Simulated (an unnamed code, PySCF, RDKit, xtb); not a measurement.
# Which structure has the formula C2O3?, part 2 of 2

Given the formula C2O3 and nothing else, which arrangement of the atoms is the most stable in the gas at 298.15 K, and what are its properties?

xtb, the unnamed code and PySCF; isolated molecules.

### 12 Density, orbitals and dipole (PBE0/def2-TZVPD)

Input file input.yaml:

```yaml
crystal:
  periodic: [false, false, false]
  atoms:
    - {symbol: C, position_ang: [0.769128, 2.770184, 0.174581]}
    - {symbol: C, position_ang: [2.150195, 2.629331, -0.210701]}
    - {symbol: O, position_ang: [-0.363956, 2.554202, 0.426541]}
    - {symbol: O, position_ang: [1.633272, 3.894530, 0.168077]}
    - {symbol: O, position_ang: [3.188403, 2.192292, -0.564401]}
basis:
  gaussian:
    orbitals: def2-TZVPD
hamiltonian:
  xc: {name: PBE0}
output:
  forces: true
  orbitals: {seedname: orbitals}
```

Started as:

```bash
$ dft run input.yaml --threads 1 --pin off --max-ram 2610MiB --events-out events.jsonl --progress --plain --runs-dir runs
```

Output, cut to the lines that bear on the results:

```text
Warning: RAYON_NUM_THREADS=1 ignored (pool sized by the plan → 1); use --threads N
Functional definition: PBE0
  name "PBE0"
[...]
900 factors; their error is unknown
[...]
mean field -8207.70855152 eV, -301.6277258838 hartree, gradient 3.1e-5 eV, S^2 0.000000; 0 other end points of the search recorded, 0 dependent functions left out
[...]
reference -8207.70859473 eV, -301.6277274718 hartree; 18, 18 occupied and 176, 176 virtual orbitals, 900 factors
Total energy: -8207.70859473 eV, -301.6277274718 hartree
Atom 0 at     0.769128     2.770184     0.174581 Å, force    -0.664461     0.110354     0.193607 eV/Å
Atom 1 at     2.150195     2.629331    -0.210701 Å, force     0.676949    -0.024848    -0.180302 eV/Å
Atom 2 at    -0.363956     2.554202     0.426541 Å, force     1.306148     0.268278    -0.286708 eV/Å
Atom 3 at     1.633272     3.894530     0.168077 Å, force    -0.127122    -0.876055    -0.136529 eV/Å
Atom 4 at     3.188403     2.192292    -0.564401 Å, force    -1.191514     0.522271     0.409933 eV/Å
Dipole moment:     0.000439     0.002242     0.000320 e Å
```

It took 15 s on 1 thread of Intel Xeon at 2.50GHz (Skylake/Cascade Lake), shared host.

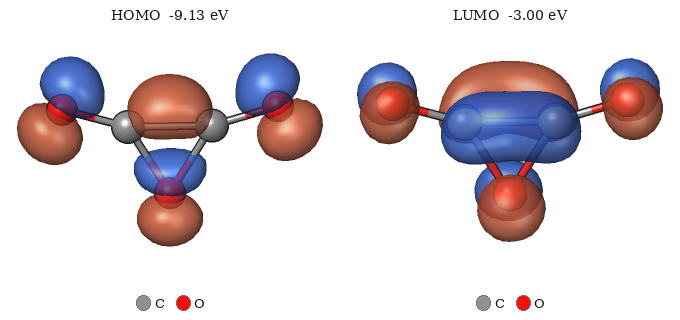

Frontier orbitals of this run, surfaces at ±0.2 Å^-3/2.

### 13 Frequencies after a tight-binding relaxation (GFN2-xTB)

Input file start.xyz:

```xyz
5
c954a
C      0.769128     2.770184     0.174581
C      2.150195     2.629331    -0.210701
O     -0.363956     2.554202     0.426541
O      1.633272     3.894530     0.168077
O      3.188403     2.192292    -0.564401
```

Started as:

```bash
$ xtb start.xyz --gfn 2 --ohess tight
```

Output, cut to the lines that bear on the results:

```text
* xtb version 6.7.1
[...]
          :  # basis functions                  20          :
[...]
          :  # electrons                        26          :
[...]
          :  Hamiltonian                  GFN2-xTB          :
[...]
          :  net charge                          0          :
          :  unpaired electrons                  0          :
[...]
   *** convergence criteria satisfied after 10 iterations ***
[...]
   *** GEOMETRY OPTIMIZATION CONVERGED AFTER 7 ITERATIONS ***
[...]
   *** convergence criteria satisfied after 3 iterations ***
[...]
         ::                     SUMMARY                     ::
         :::::::::::::::::::::::::::::::::::::::::::::::::::::
         :: total energy             -16.404203004481 Eh    ::
         :: gradient norm              0.000127149513 Eh/a0 ::
         :: HOMO-LUMO gap              2.876352015294 eV    ::
         ::.................................................::
         :: SCC energy               -16.547570531328 Eh    ::
         :: -> isotropic ES            0.051683539314 Eh    ::
         :: -> anisotropic ES          0.004823528700 Eh    ::
         :: -> anisotropic XC         -0.003348379447 Eh    ::
         :: -> dispersion             -0.002132054438 Eh    ::
         :: repulsion energy           0.143367526848 Eh    ::
         :: add. restraining           0.000000000000 Eh    ::
         :: total charge              -0.000000000000 e     ::
         :::::::::::::::::::::::::::::::::::::::::::::::::::::
[...]
        13        2.0000           -0.4601180             -12.5204 (HOMO)
        14                         -0.3544140              -9.6441 (LUMO)
[...]
     #   Z          covCN         q      C6AA      α(0)
     1   6 C        2.687     0.352    21.022     7.503
     2   6 C        2.687     0.352    21.022     7.503
     3   8 O        0.856    -0.233    18.616     5.785
     4   8 O        1.703    -0.238    17.942     5.719
     5   8 O        0.856    -0.233    18.616     5.785
[...]
          | TOTAL ENERGY              -16.404203004481 Eh   |
          | TOTAL ENTHALPY            -16.379643413974 Eh   |
          | TOTAL FREE ENERGY         -16.411003597508 Eh   |
          | GRADIENT NORM               0.000127145878 Eh/α |
[...]
```

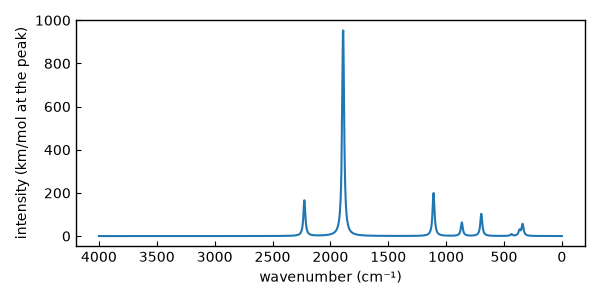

Harmonic infrared spectrum, unscaled, lines broadened by 10 cm⁻¹.

### 14 Electronic excitations (TD-CAM-B3LYP/def2-SVPD)

An in-house driver calls PySCF's response routines at TD-CAM-B3LYP/def2-SVPD; it has no typed input.

Output:

```text
coarse grid: 5432 points
cycle   1  E = -301.1381517813  dE =  1.311e+00  |g| = 1.203e+00  |ddm| = 3.110e+00
cycle   2  E = -300.4511652147  dE =  6.870e-01  |g| = 2.353e+00  |ddm| = 2.924e+00
cycle   3  E = -301.4197646727  dE = -9.686e-01  |g| = 2.687e-01  |ddm| = 2.027e+00
cycle   4  E = -301.4292301410  dE = -9.465e-03  |g| = 1.517e-01  |ddm| = 2.787e-01
cycle   5  E = -301.4334077036  dE = -4.178e-03  |g| = 1.123e-02  |ddm| = 1.245e-01
cycle   6  E = -301.4334429383  dE = -3.523e-05  |g| = 2.379e-03  |ddm| = 2.387e-02
cycle   7  E = -301.4334459482  dE = -3.010e-06  |g| = 6.459e-04  |ddm| = 7.356e-03
final grid: 56040 points
cycle   8  E = -301.5032871148  dE = -1.415e-05  |g| = 2.874e-03  |ddm| = 4.689e-02
cycle   9  E = -301.5032853584  dE =  1.756e-06  |g| = 4.367e-03  |ddm| = 5.527e-03
cycle  10  E = -301.5032886624  dE = -3.304e-06  |g| = 2.436e-04  |ddm| = 3.183e-03
cycle  11  E = -301.5032886653  dE = -2.938e-09  |g| = 2.323e-04  |ddm| = 5.327e-04
cycle  12  E = -301.5032886745  dE = -9.232e-09  |g| = 8.470e-05  |ddm| = 2.309e-04
cycle  13  E = -301.5032886760  dE = -1.437e-09  |g| = 7.635e-06  |ddm| = 8.826e-05
cycle  14  E = -301.5032886760  dE = -3.206e-11  |g| = 5.110e-06  |ddm| = 1.868e-05
converged SCF energy = -301.5032886760

Static polarisability (au): isotropic 31.322, principal 20.469 28.498 44.999

Singlet excitations
state   eV       nm        f      main configurations
  1   4.2168    294.0   0.00025   H->L 0.98
  2   5.8480    212.0   0.00000   H-2->L 0.88, H->L+2 0.11
  3   7.2319    171.4   0.03252   H-1->L 0.91
  4   7.9159    156.6   0.00000   H->L+2 0.84, H-2->L 0.10
  5   8.3714    148.1   0.03737   H->L+1 0.95
  6   8.7539    141.6   0.12178   H-3->L 0.90
  7   8.7651    141.5   0.00020   H-4->L 0.68, H-2->L+2 0.30
  8   9.3312    132.9   0.03203   H->L+3 0.70, H-2->L+1 0.15, H->L+10 0.10

Triplet excitations (Tamm-Dancoff, eV): 3.6210 4.9744 5.3908
```

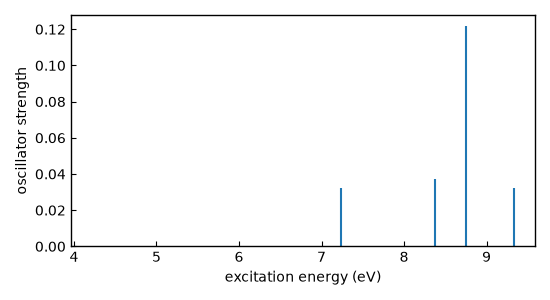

Vertical excitations as sticks.

The roots found:

```csv
excited state,energy (eV),strength
1,4.217,0.0003
2,5.848,0.0000
3,7.232,0.0325
4,7.916,0.0000
5,8.371,0.0374
6,8.754,0.1218
7,8.765,0.0002
8,9.331,0.0320
```

### 15 NMR shieldings (GIAO PBE0/pcSseg-1)

An in-house driver calls PySCF's response routines at GIAO PBE0/pcSseg-1; it has no typed input.

Output:

```text
coarse grid: 5432 points
cycle   1  E = -301.1653281262  dE =  1.267e+00  |g| = 1.140e+00  |ddm| = 2.419e+00
cycle   2  E = -300.0311261161  dE =  1.134e+00  |g| = 2.772e+00  |ddm| = 2.415e+00
cycle   3  E = -301.3788893384  dE = -1.348e+00  |g| = 4.291e-01  |ddm| = 1.816e+00
cycle   4  E = -301.4065968621  dE = -2.771e-02  |g| = 1.988e-01  |ddm| = 3.343e-01
cycle   5  E = -301.4136077664  dE = -7.011e-03  |g| = 1.890e-02  |ddm| = 1.051e-01
cycle   6  E = -301.4136816094  dE = -7.384e-05  |g| = 4.465e-03  |ddm| = 1.350e-02
cycle   7  E = -301.4136853831  dE = -3.774e-06  |g| = 4.281e-04  |ddm| = 3.359e-03
final grid: 56040 points
cycle   8  E = -301.4751574983  dE =  1.102e-05  |g| = 1.516e-02  |ddm| = 1.421e-02
cycle   9  E = -301.4750556037  dE =  1.019e-04  |g| = 2.847e-02  |ddm| = 2.329e-02
cycle  10  E = -301.4751956131  dE = -1.400e-04  |g| = 1.594e-03  |ddm| = 1.570e-02
cycle  11  E = -301.4751960178  dE = -4.048e-07  |g| = 6.556e-04  |ddm| = 1.166e-03
cycle  12  E = -301.4751960981  dE = -8.029e-08  |g| = 4.695e-05  |ddm| = 3.981e-04
cycle  13  E = -301.4751960985  dE = -3.814e-10  |g| = 1.385e-05  |ddm| = 3.567e-05
converged SCF energy = -301.4751960985

GIAO shielding tensors (ppm)
atom      isotropic    diamagn.    paramagn.     s11        s22        s33       span
  0 C       21.629     247.207    -225.578    -76.560     52.375     89.074    165.634
  1 C       21.625     257.653    -236.028    -76.557     52.358     89.074    165.631
  2 O     -110.292     401.564    -511.856   -398.674   -245.487    313.284    711.959
  3 O     -235.652     417.397    -653.049   -915.710     29.696    179.059   1094.769
  4 O     -110.317     400.140    -510.457   -398.716   -245.554    313.319    712.035
```

Isotropic shieldings, averaged over atoms that the bond graph makes equivalent (absolute, not shifts):

```csv
atoms,shielding (ppm)
"C1, C2",21.6
"O3, O5",-110.3
O4,-235.7
```

### 16 The cation at the same geometry (PBE0/def2-TZVPD)

Changes to input.yaml since step 12:

```diff
@@ -1 +1,3 @@
+basis:
+  gaussian: {orbitals: def2-TZVPD}
 crystal:
@@ -8,9 +10,4 @@
     - {symbol: O, position_ang: [3.188403, 2.192292, -0.564401]}
-basis:
-  gaussian:
-    orbitals: def2-TZVPD
-hamiltonian:
-  xc: {name: PBE0}
-output:
-  forces: true
-  orbitals: {seedname: orbitals}
+total_charge: 1
+magnetization: {spin_polarized: true, initial_magnetization: 1}
+hamiltonian: {xc: pbe0}
```

Started as:

```bash
$ dft run input.yaml --threads 1 --pin off --max-ram 2610MiB --events-out events.jsonl --progress --plain --runs-dir runs
```

Output:

```text
Warning: RAYON_NUM_THREADS=1 ignored (pool sized by the plan → 1); use --threads N
Functional definition: PBE0
  name "PBE0"
  parameter a = 0.25
  parameter kappa = 0.804
  parameter beta = 0.06672455060314922
  exchange = (1 - a)*pbe_x(kappa = kappa, mu = beta*pi^2/3) + a*exact_x
  correlation = pbe_c(beta = beta)
900 factors; their error is unknown
mean field evaluation 1: about -8189.7676 eV, gradient 4.6e1 eV
mean field evaluation 2: about -8172.3874 eV, gradient 8.5e1 eV
mean field evaluation 4: about -8195.5784 eV, gradient 1.1e1 eV
mean field evaluation 8: about -8196.0092 eV, gradient 1.0e-1 eV
mean field evaluation 16: about -8196.0366 eV, gradient 6.0e-3 eV
mean field -8196.03663934 eV, -301.1987910227 hartree, gradient 6.4e-5 eV, S^2 0.764044; 0 other end points of the search recorded, 0 dependent functions left out
reference -8196.03666829 eV, -301.1987920864 hartree; 18, 17 occupied and 176, 177 virtual orbitals, 900 factors
Total energy: -8196.03666829 eV, -301.1987920864 hartree
```

It took 20 s on 1 thread of Intel Xeon at 2.50GHz (Skylake/Cascade Lake), shared host.

Difference from the parent: 11.67 eV.

### 17 The anion at the same geometry (PBE0/def2-TZVPD)

Changes to input.yaml since step 16:

```diff
@@ -1,3 +1 @@
-basis:
-  gaussian: {orbitals: def2-TZVPD}
 crystal:
@@ -10,4 +8,7 @@
     - {symbol: O, position_ang: [3.188403, 2.192292, -0.564401]}
-total_charge: 1
+basis:
+  gaussian: {orbitals: def2-TZVPD}
+total_charge: -1
 magnetization: {spin_polarized: true, initial_magnetization: 1}
 hamiltonian: {xc: pbe0}
+scf: {lower_state_search: off}
```

Started as:

```bash
$ dft run input.yaml --threads 1 --pin off --max-ram 2610MiB --events-out events.jsonl --progress --plain --runs-dir runs
```

Output, cut to the lines that bear on the results:

```text
Warning: RAYON_NUM_THREADS=1 ignored (pool sized by the plan → 1); use --threads N
Functional definition: PBE0
  name "PBE0"
[...]
900 factors; their error is unknown
[...]
mean field -8208.29538537 eV, -301.6492916300 hartree, gradient 5.7e-6 eV, S^2 0.752775; 0 other end points of the search recorded, 0 dependent functions left out
reference -8208.29542299 eV, -301.6492930123 hartree; 19, 18 occupied and 175, 176 virtual orbitals, 900 factors
Total energy: -8208.29542299 eV, -301.6492930123 hartree
Checks for a lower state left out: stability, starts, cluster_reference, orbital_swaps, neighbouring_geometries, increment
```

Run time: 14 s. Hardware: 1 thread of Intel Xeon at 2.50GHz (Skylake/Cascade Lake), shared host.

Parent less the species with the added electron: 0.59 eV.

### 18 The triplet at the same geometry (PBE0/def2-TZVPD)

Changes to input.yaml since step 17:

```diff
@@ -9,6 +9,8 @@
 basis:
-  gaussian: {orbitals: def2-TZVPD}
-total_charge: -1
-magnetization: {spin_polarized: true, initial_magnetization: 1}
-hamiltonian: {xc: pbe0}
-scf: {lower_state_search: off}
+  gaussian:
+    orbitals: def2-TZVPD
+magnetization:
+  spin_polarized: true
+  initial_magnetization: 2
+hamiltonian:
+  xc: pbe0
```

Started as:

```bash
$ dft run input.yaml --threads 1 --pin off --max-ram 2610MiB --events-out events.jsonl --progress --plain --runs-dir runs
```

Output:

```text
Warning: RAYON_NUM_THREADS=1 ignored (pool sized by the plan → 1); use --threads N
Functional definition: PBE0
  name "PBE0"
  parameter a = 0.25
  parameter kappa = 0.804
  parameter beta = 0.06672455060314922
  exchange = (1 - a)*pbe_x(kappa = kappa, mu = beta*pi^2/3) + a*exact_x
  correlation = pbe_c(beta = beta)
900 factors; their error is unknown
mean field evaluation 1: about -8200.7325 eV, gradient 3.4e1 eV
mean field evaluation 2: about -8193.7107 eV, gradient 5.7e1 eV
mean field evaluation 4: about -8204.1737 eV, gradient 4.2e0 eV
mean field evaluation 8: about -8204.2669 eV, gradient 2.9e-1 eV
mean field evaluation 16: about -8204.2672 eV, gradient 1.4e-4 eV
mean field -8204.26717732 eV, -301.5012577146 hartree, gradient 5.9e-5 eV, S^2 2.012937; 3 other end points of the search recorded, 0 dependent functions left out
reference -8204.26722204 eV, -301.5012593580 hartree; 19, 17 occupied and 175, 177 virtual orbitals, 900 factors
Total energy: -8204.26722204 eV, -301.5012593580 hartree
```

Run time: 24 s. Hardware: 1 thread of Intel Xeon at 2.50GHz (Skylake/Cascade Lake), shared host.

It lies 3.44 eV above the singlet.

### 19 Stability of the closed-shell solution (PBE0/def2-SVP)

Input file input.py:

```python
from pyscf import gto, dft

mol = gto.M(
    atom=[
    ('C', (0.769128, 2.770184, 0.174581)),
    ('C', (2.150195, 2.629331, -0.210701)),
    ('O', (-0.363956, 2.554202, 0.426541)),
    ('O', (1.633272, 3.894530, 0.168077)),
    ('O', (3.188403, 2.192292, -0.564401)),
],
    basis='def2-svp',
    max_memory=1860,
    charge=0,
    verbose=3,
)

calc0 = dft.RKS(mol, xc='pbe0')
calc0 = calc0.density_fit(auxbasis='def2-universal-jkfit')
calc0.max_cycle = 100
calc0.grids.level = 3
calc0.kernel()
if not calc0.converged:
    calc0 = calc0.newton().run(calc0.mo_coeff, calc0.mo_occ)

energy = calc0.e_tot
print('Final energy', energy)
mo_i, mo_e, stable_i, stable_e = calc0.stability(internal=True, external=True, return_status=True)
print('stable: internal', stable_i, 'external', stable_e)
```

Started as:

```bash
$ OMP_NUM_THREADS=1 python input.py
```

Output:

```text
converged SCF energy = -301.274132994547
Final energy -301.2741329945466
<class 'pyscf.df.df_jk.DFRKS'> wavefunction is stable in the internal stability analysis
<class 'pyscf.df.df_jk.DFRKS'> wavefunction is stable in the real -> complex stability analysis
<class 'pyscf.df.df_jk.DFRKS'> wavefunction is stable in the RHF/RKS -> UHF/UKS stability analysis
stable: internal True external True
```

### 20 Results

This closing draws on all 2 parts.

| quantity | value |
| --- | --- |
| lowest structure found | O=c1oc1=O, singlet, C2v |
| next finalist | O=C1O[C]O1, singlet, 24.1 kcal/mol higher in G |
| share at equilibrium, among the finalists | 100.0 % |
| funnel | 11 starts, 8 minima at GFN2-xTB, 7 screening runs, 3 relaxed, 3 ranked |
| harmonic wavenumbers, lowest and highest (B3LYP/6-31G*) | 342 and 2154 cm⁻¹ |
| rotational constants, same geometry | 0.6397, 0.1378, 0.1134 cm⁻¹ |
| dipole moment (PBE0/def2-TZVPD) | 0.01 D |
| HOMO energy (PBE0/def2-TZVPD) | -9.13 eV |
| LUMO energy (PBE0/def2-TZVPD) | -3.00 eV |
| HOMO–LUMO gap (PBE0/def2-TZVPD) | 6.14 eV |
| lowest excitation (TD-CAM-B3LYP/def2-SVPD) | 4.22 eV (f = 0.000) |
| strongest of the states computed, same level | 8.75 eV (f = 0.122) |
| lowest triplet excitation, same level, Tamm-Dancoff | 3.62 eV |
| vertical ionisation energy | 11.67 eV |
| vertical electron affinity | 0.59 eV |
| vertical triplet less singlet | +3.44 eV |

The lowest structure found is `O=c1oc1=O`. Among the finalists first place is clear (24.1 kcal/mol); structures outside the list aren't covered. r2SCAN-D4/def2-SVP already puts its bonding pattern lowest among the structures in one piece; HF/STO-3G favours the singlet O=C1O[C]O1. A loose complex, O=C=O.[C-]#[O+], lay -40.0 kcal/mol from the best structure in one piece at the screening level; it was neither relaxed nor ranked, and may be the true minimum. The search is not exhaustive (a finite list of starts, one conformer a finalist), so a lower isomer can't be ruled out. The lowest isomer need not be the one that is made and kept in a bottle, which depends on barriers.
